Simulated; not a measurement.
Run report: C$_{3}$H$_{10}$Si$_{2}$, geometry relaxation

- system: C$_{3}$H$_{10}$Si$_{2}$, SMILES [SiH3]C1CC[SiH2]1
- method: RKS PBE0-D4/def2-SVP

Figures and captions count atoms from 1; the log counts them from 0 in places.

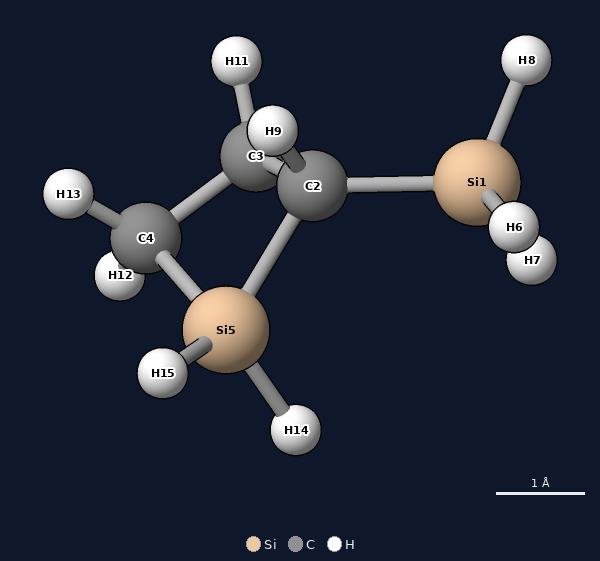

The starting structure (ball-and-stick view, seen at a tilt; atoms are numbered from 1 in the order of the input). Bond lengths as drawn: C–C 1.56 to 1.57 Å, C–H 1.11 Å, C–Si 1.88 to 1.92 Å and H–Si 1.51 Å.

Input:
```yaml
crystal:
  periodic: [false, false, false]
  atoms:
    - { symbol: Si, position_ang: [-1.867207, -0.65014, -0.968695] }
    - { symbol: C, position_ang: [-0.602618, -0.049888, 0.290374] }
    - { symbol: C, position_ang: [0.730755, -0.860299, 0.474732] }
    - { symbol: C, position_ang: [1.745897, 0.279844, 0.804069] }
    - { symbol: Si, position_ang: [0.514211, 1.474033, -0.029628] }
    - { symbol: H, position_ang: [-2.988526, 0.347217, -1.105794] }
    - { symbol: H, position_ang: [-1.204346, -0.814781, -2.312566] }
    - { symbol: H, position_ang: [-2.469307, -1.979477, -0.584245] }
    - { symbol: H, position_ang: [-1.103528, 0.096972, 1.2727] }
    - { symbol: H, position_ang: [1.015822, -1.347666, -0.482999] }
    - { symbol: H, position_ang: [0.668352, -1.667827, 1.235564] }
    - { symbol: H, position_ang: [2.775137, 0.147347, 0.418649] }
    - { symbol: H, position_ang: [1.800925, 0.47248, 1.895854] }
    - { symbol: H, position_ang: [0.79252, 1.707838, -1.491985] }
    - { symbol: H, position_ang: [0.170113, 2.793647, 0.61347] }
basis:
  gaussian: { orbitals: def2-SVP }
hamiltonian:
  xc: pbe0
  dispersion: d4
output:
  forces: true
relax:
  f_tol: 0.003
  max_steps: 120
```

Run on 1 thread of Arm Neoverse V2, 24 GiB of memory available, shared host.

Launched with:
```bash
dft run input.yaml --threads 1 --pin off --max-ram 2560MiB --backend cpu --events-out ev --progress --plain --runs-dir out
```

The program's output:
```
The last accepted step is kept in [file] (removed where the run ends without a failure and the disk answers)
Engine: dft, aarch64-unknown-linux-gnu
Functional definition: PBE0
  parameter a = 0.25
  parameter kappa = 0.804
  parameter beta = 0.06672455060314922
  exchange = (1 - a)*pbe_x(kappa = kappa, mu = beta*pi^2/3) + a*exact_x
  correlation = pbe_c(beta = beta)
1394 factors; integrals over basis functions are off by at most 5.3e-4 eV
mean field evaluation 1: about -19003.8060 eV, gradient 5.2e1 eV
mean field evaluation 2: about -18996.2615 eV, gradient 7.3e1 eV
mean field evaluation 4: about -19010.7854 eV, gradient 2.0e0 eV
mean field evaluation 8: about -19010.8071 eV, gradient 2.1e-2 eV
mean field -19010.80712760 eV, -698.6342759513 hartree, gradient 1.7e-5 eV, S^2 0.000000; 0 other end points of the search recorded, 0 dependent functions left out
the calculation of the forces begins
reference -19010.80716020 eV, -698.6342771493 hartree; 28, 28 occupied and 100, 100 virtual orbitals, 1394 factors
relax step   1: F+E_penalty+E_count = -19011.12213232 eV  Δ(F+E_penalty+E_count) = +0.000e0 eV  max|allowed force component| = 2.546e-1 eV/Å  Δτ_max = 0.0000 Å  (25 SCF iters, accepted)
these checks for a lower state are left out or cut short: starts, cluster_reference, orbital_swaps, neighbouring_geometries, increment
1394 factors; integrals over basis functions are off by at most 5.1e-4 eV
mean field evaluation 16: about -19010.8084 eV, gradient 9.4e-1 eV
mean field -19010.82195057 eV, -698.6348206854 hartree, gradient 4.0e-5 eV, S^2 0.000000; 0 other end points of the search recorded, 0 dependent functions left out
the calculation of the forces begins
reference -19010.82198307 eV, -698.6348218798 hartree; 28, 28 occupied and 100, 100 virtual orbitals, 1394 factors
relax step   2: F+E_penalty+E_count = -19011.13798513 eV  Δ(F+E_penalty+E_count) = -1.585e-2 eV  max|allowed force component| = 1.170e-1 eV/Å  Δτ_max = 0.0168 Å  (24 SCF iters, accepted)
these checks for a lower state are left out or cut short: starts, cluster_reference, orbital_swaps, neighbouring_geometries, increment
1394 factors; integrals over basis functions are off by at most 5.0e-4 eV
mean field -19010.82324254 eV, -698.6348681647 hartree, gradient 1.8e-5 eV, S^2 0.000000; 0 other end points of the search recorded, 0 dependent functions left out
the calculation of the forces begins
reference -19010.82327502 eV, -698.6348693580 hartree; 28, 28 occupied and 100, 100 virtual orbitals, 1394 factors
relax step   3: F+E_penalty+E_count = -19011.13972227 eV  Δ(F+E_penalty+E_count) = -1.737e-3 eV  max|allowed force component| = 2.003e-2 eV/Å  Δτ_max = 0.0091 Å  (23 SCF iters, accepted)
these checks for a lower state are left out or cut short: starts, cluster_reference, orbital_swaps, neighbouring_geometries, increment
1394 factors; integrals over basis functions are off by at most 5.1e-4 eV
mean field -19010.82323690 eV, -698.6348679571 hartree, gradient 4.1e-5 eV, S^2 0.000000; 0 other end points of the search recorded, 0 dependent functions left out
the calculation of the forces begins
reference -19010.82326937 eV, -698.6348691505 hartree; 28, 28 occupied and 100, 100 virtual orbitals, 1394 factors
relax step   4: F+E_penalty+E_count = -19011.13977373 eV  Δ(F+E_penalty+E_count) = -5.146e-5 eV  max|allowed force component| = 3.725e-3 eV/Å  Δτ_max = 0.0023 Å  (20 SCF iters, accepted)
these checks for a lower state are left out or cut short: starts, cluster_reference, orbital_swaps, neighbouring_geometries, increment
1394 factors; integrals over basis functions are off by at most 5.1e-4 eV
mean field evaluation 32: about -19010.8231 eV, gradient 2.0e-1 eV
mean field -19010.82329359 eV, -698.6348700405 hartree, gradient 1.1e-5 eV, S^2 0.000000; 0 other end points of the search recorded, 0 dependent functions left out
the calculation of the forces begins
reference -19010.82332607 eV, -698.6348712341 hartree; 28, 28 occupied and 100, 100 virtual orbitals, 1394 factors
relax step   5: F+E_penalty+E_count = -19011.13979004 eV  Δ(F+E_penalty+E_count) = -1.631e-5 eV  max|allowed force component| = 5.214e-3 eV/Å  Δτ_max = 0.0069 Å  (21 SCF iters, accepted)
these checks for a lower state are left out or cut short: starts, cluster_reference, orbital_swaps, neighbouring_geometries, increment
1394 factors; integrals over basis functions are off by at most 5.0e-4 eV
mean field -19010.82331985 eV, -698.6348710056 hartree, gradient 3.8e-5 eV, S^2 0.000000; 0 other end points of the search recorded, 0 dependent functions left out
the calculation of the forces begins
reference -19010.82335233 eV, -698.6348721992 hartree; 28, 28 occupied and 100, 100 virtual orbitals, 1394 factors
relax step   6: F+E_penalty+E_count = -19011.13980959 eV  Δ(F+E_penalty+E_count) = -1.956e-5 eV  max|allowed force component| = 4.745e-3 eV/Å  Δτ_max = 0.0038 Å  (19 SCF iters, accepted)
these checks for a lower state are left out or cut short: starts, cluster_reference, orbital_swaps, neighbouring_geometries, increment
1394 factors; integrals over basis functions are off by at most 5.1e-4 eV
mean field -19010.82333438 eV, -698.6348715398 hartree, gradient 6.2e-5 eV, S^2 0.000000; 0 other end points of the search recorded, 0 dependent functions left out
the calculation of the forces begins
reference -19010.82336687 eV, -698.6348727334 hartree; 28, 28 occupied and 100, 100 virtual orbitals, 1394 factors
relax step   7: F+E_penalty+E_count = -19011.13982107 eV  Δ(F+E_penalty+E_count) = -1.147e-5 eV  max|allowed force component| = 2.581e-3 eV/Å  Δτ_max = 0.0051 Å  (18 SCF iters, accepted)
these checks for a lower state are left out or cut short: starts, cluster_reference, orbital_swaps, neighbouring_geometries, increment
1394 factors; integrals over basis functions are off by at most 5.1e-4 eV
mean field -19010.82334376 eV, -698.6348718841 hartree, gradient 4.5e-5 eV, S^2 0.000000; 0 other end points of the search recorded, 0 dependent functions left out
the calculation of the forces begins
reference -19010.82337624 eV, -698.6348730778 hartree; 28, 28 occupied and 100, 100 virtual orbitals, 1394 factors
relax step   8: F+E_penalty+E_count = -19011.13982539 eV  Δ(F+E_penalty+E_count) = -4.328e-6 eV  max|allowed force component| = 9.964e-4 eV/Å  Δτ_max = 0.0039 Å  (18 SCF iters, accepted)
1394 factors; integrals over basis functions are off by at most 5.1e-4 eV
mean field evaluation 64: about -19010.8233 eV, gradient 1.7e-5 eV
```

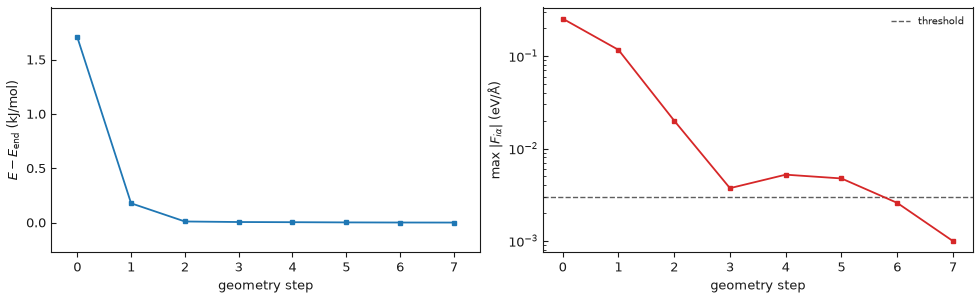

Progress of the relaxation, step by step (the first geometry is step 0 here and step 1 in the log).

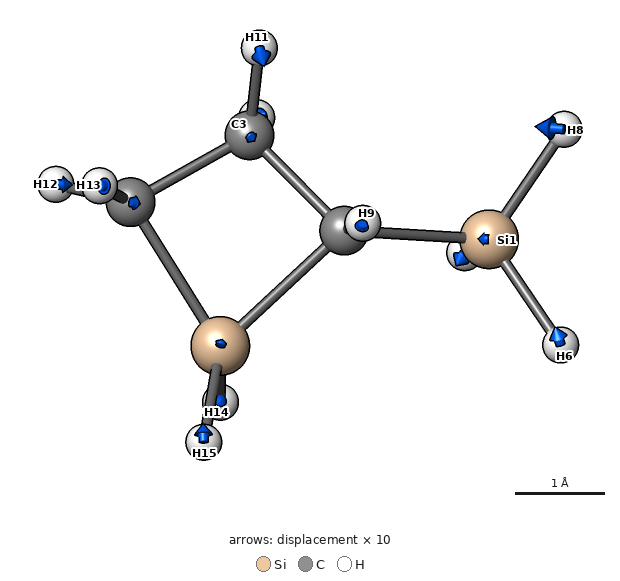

The starting structure with the displacements as blue arrows, magnified 10 times (ball-and-stick view, seen at a tilt). The two geometries are laid on each other by the best rigid fit. The atom that moves furthest after the best rigid fit is H8 (0.037 Å). Largest moves by element: H 0.037 Å, C 0.014 Å, Si 0.014 Å. Among the contacts that change: C4–Si5 1.907 → 1.894 Å, C2–Si5 1.916 → 1.903 Å, Si1–C2 1.883 → 1.872 Å, Si1–H6 1.507 → 1.497 Å. Over 7 geometry steps the energy falls by 1.71 kJ/mol. Largest force component: 0.25 eV/Å at the start, 0.001 eV/Å at the end. (Atoms are counted from 1 in the order of the input.)

```
mean field -19010.82334376 eV, -698.6348718841 hartree, gradient 4.5e-5 eV, S^2 0.000000; 1 other end points of the search recorded, 0 dependent functions left out
the calculation of the forces begins
reference -19010.82337624 eV, -698.6348730778 hartree; 28, 28 occupied and 100, 100 virtual orbitals, 1394 factors
Total energy: -19011.13985788 eV, -698.6465035635 hartree
Atom 0 at    -1.854410    -0.646870    -0.965553 Å, force    -0.000233     0.000680    -0.000523 eV/Å
Atom 1 at    -0.600198    -0.043982     0.285974 Å, force    -0.000553     0.000456     0.000706 eV/Å
Atom 2 at     0.721782    -0.854154     0.475610 Å, force     0.000996     0.000787    -0.000601 eV/Å
Atom 3 at     1.736309     0.276858     0.794637 Å, force    -0.000698    -0.000178     0.000477 eV/Å
Atom 4 at     0.514835     1.464582    -0.031622 Å, force     0.000550     0.000077    -0.000708 eV/Å
Atom 5 at    -2.980360     0.331267    -1.090104 Å, force     0.000245    -0.000225     0.000018 eV/Å
Atom 6 at    -1.201191    -0.794493    -2.304953 Å, force     0.000128    -0.000080     0.000428 eV/Å
Atom 7 at    -2.432961    -1.976682    -0.588050 Å, force    -0.000096    -0.000549    -0.000350 eV/Å
Atom 8 at    -1.099535     0.103096     1.260335 Å, force    -0.000011     0.000135    -0.000231 eV/Å
Atom 9 at     1.002484    -1.351163    -0.468850 Å, force    -0.000494    -0.000369     0.000863 eV/Å
Atom 10 at     0.654721    -1.645627     1.240523 Å, force     0.000300    -0.000124    -0.000502 eV/Å
Atom 11 at     2.757489     0.141838     0.411240 Å, force     0.000087    -0.000207     0.000275 eV/Å
Atom 12 at     1.792932     0.466200     1.878802 Å, force     0.000707    -0.000386    -0.000005 eV/Å
Atom 13 at     0.789087     1.706774    -1.482747 Å, force    -0.000763    -0.000242     0.000038 eV/Å
Atom 14 at     0.177218     2.771658     0.614259 Å, force    -0.000165     0.000224     0.000116 eV/Å
Dipole moment:     0.156996     0.005896     0.188288 e Å
```

Trajectory as extended XYZ (Å, eV, eV/Å), 8 frames, from step=1 to step=8:
```
15
Properties=species:S:1:pos:R:3:forces:R:3 step=1 energy=-19011.12213
Si   -1.8672   -0.6501   -0.9687    0.0211  -0.0059   0.0048
C    -0.6026   -0.0499    0.2904    0.0758   0.0398   0.0762
C     0.7308   -0.8603    0.4747    0.0021  -0.0093  -0.0149
C     1.7459    0.2798    0.8041   -0.0564  -0.0082   0.0046
Si    0.5142    1.4740   -0.0296    0.0181  -0.1436   0.0196
H    -2.9885    0.3472   -1.1058    0.1402  -0.1184   0.0215
H    -1.2043   -0.8148   -2.3126   -0.0802   0.0213   0.1584
H    -2.4693   -1.9795   -0.5842    0.0793   0.1656  -0.0443
H    -1.1035    0.0970    1.2727    0.1208  -0.0442  -0.2128
H     1.0158   -1.3477   -0.4830   -0.0716   0.1202   0.2331
H     0.6684   -1.6678    1.2356    0.0118   0.2150  -0.1810
H     2.7751    0.1473    0.4186   -0.2462   0.0370   0.0897
H     1.8009    0.4725    1.8959   -0.0246  -0.0706  -0.2546
H     0.7925    1.7078   -1.4920   -0.0365  -0.0184   0.1799
H     0.1701    2.7936    0.6135    0.0464  -0.1803  -0.0802
15
Properties=species:S:1:pos:R:3:forces:R:3 step=2 energy=-19011.13799
Si   -1.8583   -0.6487   -0.9660    0.0236   0.0194   0.0385
C    -0.6001   -0.0479    0.2893    0.0290   0.0062  -0.0082
C     0.7266   -0.8570    0.4735   -0.0013   0.0446  -0.0195
C     1.7380    0.2789    0.7991   -0.0381  -0.0017  -0.0184
Si    0.5126    1.4693   -0.0318    0.0074  -0.1170   0.0555
H    -2.9732    0.3439   -1.0999    0.0246  -0.0275   0.0003
H    -1.2002   -0.8110   -2.3035   -0.0153   0.0044   0.0339
H    -2.4551   -1.9708   -0.5819    0.0178   0.0324  -0.0120
H    -1.0971    0.0956    1.2677    0.0276  -0.0030  -0.0658
H     1.0089   -1.3448   -0.4777   -0.0186   0.0245   0.0651
H     0.6634   -1.6564    1.2336    0.0041   0.0577  -0.0488
H     2.7619    0.1478    0.4158   -0.0587   0.0077   0.0276
H     1.7917    0.4645    1.8861   -0.0043  -0.0046  -0.0712
H     0.7880    1.7066   -1.4857   -0.0078  -0.0057   0.0394
H     0.1712    2.7794    0.6110    0.0100  -0.0375  -0.0166
15
Properties=species:S:1:pos:R:3:forces:R:3 step=3 energy=-19011.13972
Si   -1.8562   -0.6468   -0.9643    0.0121   0.0010   0.0014
C    -0.5996   -0.0478    0.2871    0.0087   0.0179  -0.0050
C     0.7252   -0.8541    0.4728   -0.0014   0.0001   0.0033
C     1.7369    0.2782    0.7961   -0.0200   0.0129  -0.0120
Si    0.5123    1.4638   -0.0295    0.0039  -0.0167  -0.0027
H    -2.9718    0.3415   -1.0993   -0.0022   0.0013   0.0027
H    -1.1986   -0.8079   -2.2997    0.0007   0.0001  -0.0067
H    -2.4494   -1.9687   -0.5829   -0.0013  -0.0040   0.0027
H    -1.0970    0.0982    1.2623   -0.0023  -0.0037   0.0098
H     1.0067   -1.3454   -0.4742    0.0010  -0.0047  -0.0028
H     0.6615   -1.6492    1.2339   -0.0013  -0.0083   0.0054
H     2.7588    0.1468    0.4135    0.0015  -0.0007  -0.0007
H     1.7912    0.4667    1.8803    0.0012  -0.0057   0.0087
H     0.7864    1.7031   -1.4807    0.0006   0.0056  -0.0078
H     0.1716    2.7709    0.6140   -0.0010   0.0049   0.0036
15
Properties=species:S:1:pos:R:3:forces:R:3 step=4 energy=-19011.13977
Si   -1.8546   -0.6468   -0.9644   -0.0037   0.0004   0.0005
C    -0.5993   -0.0468    0.2872   -0.0036  -0.0001  -0.0016
C     0.7245   -0.8545    0.4730    0.0002   0.0036   0.0004
C     1.7358    0.2782    0.7956    0.0037  -0.0009  -0.0015
Si    0.5124    1.4641   -0.0304    0.0007  -0.0011   0.0010
H    -2.9711    0.3409   -1.0977   -0.0018  -0.0003  -0.0008
H    -1.1980   -0.8071   -2.3006    0.0000   0.0007  -0.0001
H    -2.4472   -1.9690   -0.5821    0.0016  -0.0018  -0.0004
H    -1.0966    0.0982    1.2629   -0.0017   0.0006  -0.0008
H     1.0058   -1.3465   -0.4738    0.0004  -0.0025  -0.0005
H     0.6604   -1.6494    1.2346   -0.0003  -0.0005   0.0009
H     2.7577    0.1465    0.4131    0.0030  -0.0005   0.0012
H     1.7902    0.4654    1.8802    0.0012   0.0011   0.0010
H     0.7862    1.7049   -1.4818   -0.0001   0.0007  -0.0003
H     0.1720    2.7712    0.6139    0.0003   0.0006   0.0009
15
Properties=species:S:1:pos:R:3:forces:R:3 step=5 energy=-19011.13979
Si   -1.8547   -0.6477   -0.9646   -0.0013   0.0000   0.0016
C    -0.5999   -0.0444    0.2863   -0.0042   0.0000   0.0023
C     0.7230   -0.8535    0.4729   -0.0023  -0.0039   0.0029
C     1.7361    0.2776    0.7949    0.0022  -0.0022   0.0014
Si    0.5138    1.4653   -0.0302    0.0011   0.0038   0.0003
H    -2.9751    0.3354   -1.0979   -0.0022   0.0010   0.0014
H    -1.1982   -0.8050   -2.3013   -0.0001  -0.0018  -0.0012
H    -2.4419   -1.9726   -0.5816    0.0048   0.0048  -0.0025
H    -1.0978    0.1009    1.2617   -0.0006  -0.0003  -0.0001
H     1.0034   -1.3471   -0.4734    0.0019  -0.0007   0.0000
H     0.6572   -1.6476    1.2352    0.0010  -0.0009   0.0005
H     2.7581    0.1435    0.4132   -0.0003   0.0025  -0.0029
H     1.7913    0.4646    1.8796   -0.0013   0.0015  -0.0004
H     0.7865    1.7074   -1.4815    0.0019   0.0014  -0.0012
H     0.1764    2.7725    0.6162   -0.0006  -0.0052  -0.0022
15
Properties=species:S:1:pos:R:3:forces:R:3 step=6 energy=-19011.13981
Si   -1.8548   -0.6469   -0.9649    0.0010  -0.0047   0.0011
C    -0.6001   -0.0442    0.2863   -0.0012   0.0009   0.0007
C     0.7226   -0.8538    0.4737   -0.0012  -0.0030  -0.0001
C     1.7362    0.2773    0.7947    0.0015  -0.0009   0.0036
Si    0.5141    1.4650   -0.0306    0.0013   0.0030  -0.0002
H    -2.9772    0.3344   -1.0957    0.0007   0.0000   0.0007
H    -1.1991   -0.8027   -2.3022   -0.0005   0.0020  -0.0007
H    -2.4387   -1.9735   -0.5834    0.0002   0.0021  -0.0008
H    -1.0983    0.1015    1.2615   -0.0002   0.0006  -0.0012
H     1.0030   -1.3483   -0.4722    0.0005  -0.0002   0.0007
H     0.6566   -1.6473    1.2366    0.0002   0.0008  -0.0001
H     2.7580    0.1430    0.4126   -0.0014   0.0011  -0.0020
H     1.7917    0.4652    1.8792   -0.0005   0.0004  -0.0008
H     0.7879    1.7076   -1.4818   -0.0006  -0.0001  -0.0001
H     0.1761    2.7720    0.6156    0.0003  -0.0020  -0.0008
15
Properties=species:S:1:pos:R:3:forces:R:3 step=7 energy=-19011.13982
Si   -1.8546   -0.6469   -0.9652    0.0003   0.0000  -0.0005
C    -0.5999   -0.0444    0.2860   -0.0018   0.0012  -0.0009
C     0.7224   -0.8541    0.4747    0.0004  -0.0004   0.0004
C     1.7362    0.2771    0.7949    0.0008  -0.0009   0.0006
Si    0.5146    1.4646   -0.0313   -0.0024   0.0009  -0.0010
H    -2.9786    0.3332   -1.0920    0.0002  -0.0004  -0.0001
H    -1.2006   -0.7981   -2.3038   -0.0001   0.0009  -0.0005
H    -2.4360   -1.9751   -0.5863    0.0000  -0.0004   0.0003
H    -1.0988    0.1023    1.2607    0.0004  -0.0002   0.0002
H     1.0034   -1.3499   -0.4704   -0.0017  -0.0001   0.0026
H     0.6555   -1.6464    1.2388    0.0018  -0.0004  -0.0012
H     2.7577    0.1428    0.4120    0.0005  -0.0002   0.0003
H     1.7921    0.4658    1.8792    0.0008   0.0000  -0.0001
H     0.7884    1.7067   -1.4825    0.0004   0.0000   0.0002
H     0.1763    2.7716    0.6145    0.0005  -0.0002  -0.0001
15
Properties=species:S:1:pos:R:3:forces:R:3 step=8 energy=-19011.13982
Si   -1.8544   -0.6469   -0.9656   -0.0002   0.0007  -0.0005
C    -0.6002   -0.0440    0.2860   -0.0006   0.0005   0.0007
C     0.7218   -0.8542    0.4756    0.0010   0.0008  -0.0006
C     1.7363    0.2769    0.7946   -0.0007  -0.0002   0.0005
Si    0.5148    1.4646   -0.0316    0.0006   0.0001  -0.0007
H    -2.9804    0.3313   -1.0901    0.0002  -0.0002   0.0000
H    -1.2012   -0.7945   -2.3050    0.0001  -0.0001   0.0004
H    -2.4330   -1.9767   -0.5880   -0.0001  -0.0005  -0.0003
H    -1.0995    0.1031    1.2603    0.0000   0.0001  -0.0002
H     1.0025   -1.3512   -0.4688   -0.0005  -0.0004   0.0009
H     0.6547   -1.6456    1.2405    0.0003  -0.0001  -0.0005
H     2.7575    0.1418    0.4112    0.0001  -0.0002   0.0003
H     1.7929    0.4662    1.8788    0.0007  -0.0004   0.0000
H     0.7891    1.7068   -1.4827   -0.0008  -0.0002   0.0000
H     0.1772    2.7717    0.6143   -0.0002   0.0002   0.0001
```

Results in brief:

```csv
quantity,value
outcome,converged
total energy,−19011.1399 eV
mean-field energy,−19010.8234 eV
largest force (length of the vector) at the end,0.001 eV/Å
wall time,58 s
peak memory,0.32 GiB
```
